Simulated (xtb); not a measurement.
**One shape, several levels: CH6AsNO (SMILES N[AsH]CO)**

Wanted: a comparison of 3 runs (GFN-FF, GFN0-xTB, GFN1-xTB) of CH6AsNO. 

Program for the calculation: xtb 6.7.1.

1 further run of the same task is left out (it didn't finish).

**1. Starting point**

CH6AsNO: 10 atoms, total charge 0, spin state singlet. As SMILES, `N[AsH]CO`. The shape was relaxed beforehand at GFN2-xTB. This is one conformer, not always the lowest.

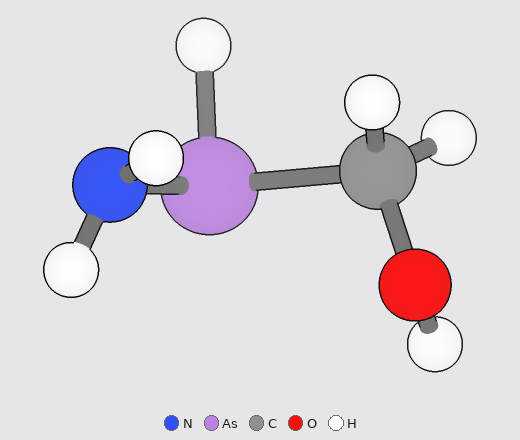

The structure, seen from a chosen angle (nitrogen blue, arsenic purple, carbon grey, oxygen red, hydrogen white).

**2. Energy and forces at GFN-FF (run 1)**

Contents of xtb.inp:

```
$chrg 0
$spin 0
$end
```

Contents of mol.coord:

```
$coord
     -2.045004920286      2.772832937186      0.727657941548  n
      1.249486913603      2.065943085747     -0.103934936854  as
      1.095096289221     -1.728400205366      0.009070685398  c
     -0.171700515683     -2.730503071994     -2.125015924403  o
     -3.003190551778      1.259067825054      1.410264812286  h
     -3.036109580869      3.456516951814     -0.763128100908  h
      2.203042716089      2.163925385309      2.585315413839  h
      2.991757708724     -2.540755671821      0.200443250039  h
     -0.016440617284     -2.313346029983      1.650940331518  h
      0.889928723870     -2.501846210915     -3.586152163964  h
$end
```

Launch:

```bash
xtb mol.coord --grad --input xtb.inp --gff --parallel 1 | tee out.txt
```

What it wrote:

```text
* xtb version 6.7.1
[...]
         ::                     SUMMARY                     ::
         :::::::::::::::::::::::::::::::::::::::::::::::::::::
         :: total energy              -1.196836921779 Eh    ::
         :: gradient norm              0.039176894297 Eh/a0 ::
         ::.................................................::
         :: bond energy               -1.185099410888 Eh    ::
         :: angle energy               0.006146800378 Eh    ::
         :: torsion energy             0.003877983905 Eh    ::
         :: repulsion energy           0.068397340353 Eh    ::
         :: electrostat energy        -0.085010929942 Eh    ::
         :: dispersion energy         -0.003980968551 Eh    ::
         :: HB energy                 -0.000000444704 Eh    ::
         :: XB energy                  0.000000000000 Eh    ::
         :: bonded atm energy         -0.001167292330 Eh    ::
         :: external energy            0.000000000000 Eh    ::
         :: add. restraining           0.000000000000 Eh    ::
         :: total charge               0.000000000000 e     ::
[...]
molecular dipole:
                 x           y           z       tot (Debye)
 q only:        0.552       0.395      -0.069       1.735
           -------------------------------------------------
          | TOTAL ENERGY               -1.196836921779 Eh   |
          | GRADIENT NORM               0.039176894297 Eh/α |
           -------------------------------------------------
########################################################################
[WARNING] Runtime exception occurred
-1- gfnff_setup: Could not read topology file.
########################################################################
[...]
```

Standard error:

```text
normal termination of xtb
```

Run time: 0.014 s. Hardware: 1 thread of Arm Neoverse V1, shared host.

**3. Energy and gradient at GFN0-xTB (run 2)**

Contents of start.xyz:

```xyz
10

N     -1.08217000     1.46732000     0.38506000
As     0.66120000     1.09325000    -0.05500000
C      0.57950000    -0.91463000     0.00480000
O     -0.09086000    -1.44492000    -1.12451000
H     -1.58922000     0.66627000     0.74628000
H     -1.60664000     1.82911000    -0.40383000
H      1.16580000     1.14510000     1.36809000
H      1.58317000    -1.34451000     0.10607000
H     -0.00870000    -1.22417000     0.87364000
H      0.47093000    -1.32392000    -1.89771000
```

Launch:

```bash
xtb start.xyz --chrg 0 --gfn0 --grad | tee xtb.out
```

What it wrote, shortened:

```text
* xtb version 6.7.1
[...]
[WARNING] Please study the warnings concerning your input carefully
-1- prog_main_parseArguments: The use of '--gfn0' is discouraged, please use '--gfn 0' next time
########################################################################
[...]
          :  # basis functions                  34          :
[...]
          :  # electrons                        26          :
[...]
 Zeroth order Hamiltonian       ...        0 min,  0.000 sec ( 18.048%)
[...]
         ::                     SUMMARY                     ::
         :::::::::::::::::::::::::::::::::::::::::::::::::::::
         :: total energy             -14.098809357085 Eh    ::
         :: gradient norm              0.019515177602 Eh/a0 ::
         :: HOMO-LUMO gap              4.381055926744 eV    ::
         ::.................................................::
         :: H0 energy                -14.112001515785 Eh    ::
         :: repulsion energy           0.115838795858 Eh    ::
         :: electrostat energy        -0.087736127585 Eh    ::
         :: -> Gsolv                   0.000000000000 Eh    ::
         ::    -> Gsasa                0.000000000000 Eh    ::
         ::    -> Gshift               0.000000000000 Eh    ::
         :: dispersion energy         -0.002223060728 Eh    ::
         :: short-range corr.         -0.012687448845 Eh    ::
         :: add. restraining           0.000000000000 Eh    ::
         :: total charge              -0.000000000000 e     ::
         :::::::::::::::::::::::::::::::::::::::::::::::::::::
[...]
        13        2.0000           -0.4013056             -10.9201 (HOMO)
        14                         -0.2403048              -6.5390 (LUMO)
[...]
          | TOTAL ENERGY              -14.098809357085 Eh   |
          | GRADIENT NORM               0.019515177602 Eh/α |
          | HOMO-LUMO GAP               4.381055926744 eV   |
           -------------------------------------------------
[...]
```

Standard error:

```text
normal termination of xtb
```

It took 0.022 s on 1 thread of Arm Neoverse V1, shared host.

**4. Energy and forces at GFN1-xTB (run 3)**

Contents of input.xyz:

```xyz
10
start
N     -1.08217     1.46732     0.38506
As     0.66120     1.09325    -0.05500
C      0.57950    -0.91463     0.00480
O     -0.09086    -1.44492    -1.12451
H     -1.58922     0.66627     0.74628
H     -1.60664     1.82911    -0.40383
H      1.16580     1.14510     1.36809
H      1.58317    -1.34451     0.10607
H     -0.00870    -1.22417     0.87364
H      0.47093    -1.32392    -1.89771
```

Launch:

```bash
xtb --grad --uhf 0 --gfn 1 --json -P 1 -- input.xyz > run.log
```

What it wrote:

```text
* xtb version 6.7.1
[...]
          :  # basis functions                  34          :
[...]
          :  # electrons                        26          :
[...]
          :  Hamiltonian                  GFN1-xTB          :
[...]
          :  net charge                          0          :
          :  unpaired electrons                  0          :
[...]
   *** convergence criteria satisfied after 11 iterations ***
[...]
         ::                     SUMMARY                     ::
         :::::::::::::::::::::::::::::::::::::::::::::::::::::
         :: total energy             -15.606555272435 Eh    ::
         :: gradient norm              0.021181256261 Eh/a0 ::
         :: HOMO-LUMO gap              5.577072216476 eV    ::
         ::.................................................::
         :: SCC energy               -15.710215916970 Eh    ::
         :: -> electrostatic           0.062428353215 Eh    ::
         :: repulsion energy           0.106665294246 Eh    ::
         :: dispersion energy         -0.003004649711 Eh    ::
         :: halogen bond corr.         0.000000000000 Eh    ::
         :: add. restraining           0.000000000000 Eh    ::
         :: total charge               0.000000000000 e     ::
         :::::::::::::::::::::::::::::::::::::::::::::::::::::
[...]
        13        2.0000           -0.4091315             -11.1330 (HOMO)
        14                         -0.2041779              -5.5560 (LUMO)
[...]
     #   Z sym  total        # sym  WBO       # sym  WBO       # sym  WBO
 ---------------------------------------------------------------------------
     1   7      3.141 --     2      1.203     6      0.947     5      0.944
     2  33      3.211 --     1      1.203     7      0.976     3      0.945
     3   6      3.907 --     8      0.982     9      0.979     4      0.966
                             2      0.945
     4   8      1.952 --     3      0.966    10      0.890
     5   1      0.960 --     1      0.944
     6   1      0.972 --     1      0.947
     7   1      1.009 --     2      0.976
     8   1      1.009 --     3      0.982
     9   1      1.012 --     3      0.979
    10   1      0.901 --     4      0.890
 ---------------------------------------------------------------------------
[...]
          | TOTAL ENERGY              -15.606555272435 Eh   |
          | GRADIENT NORM               0.021181256261 Eh/α |
          | HOMO-LUMO GAP               5.577072216476 eV   |
           -------------------------------------------------
[...]
```

Standard error:

```text
normal termination of xtb
```

Run time: 0.026 s. Hardware: 1 thread of Arm Neoverse V1, shared host.

**5. All runs side by side**

| run | level | energy (Eh) | dipole moment (D) | dispersion energy (kJ/mol) | largest force (eV/Å) | wall time |
| --- | --- | --- | --- | --- | --- | --- |
| 1 | GFN-FF | -1.196837 | 1.74 | -10.45 | 1.082 | 0.014 s |
| 2 | GFN0-xTB | -14.098809 | 2.28 | -5.84 | 0.683 | 0.022 s |
| 3 | GFN1-xTB | -15.606555 | 1.52 | -7.89 | 0.716 | 0.026 s |

**6. What came out**

| quantity | value |
| --- | --- |
| run 3: total energy | -15.60656 Eh |
| run 3: dipole moment | 1.52 D |
| run 3: HOMO energy | -11.13 eV |
| run 3: LUMO energy | -5.56 eV |
| run 3: HOMO–LUMO gap | 5.58 eV |
| run 3: dispersion energy | -7.89 kJ/mol |
| run 3: largest force on an atom | 0.716 eV/Å |

**Reading.** The dipole moment (its size) runs from 1.52 D (GFN1-xTB) to 2.28 D (GFN0-xTB). Force-field and semi-empirical energies have zeros of their own, so their totals don't compare. All runs together took 0.062 s, the longest 0.026 s.
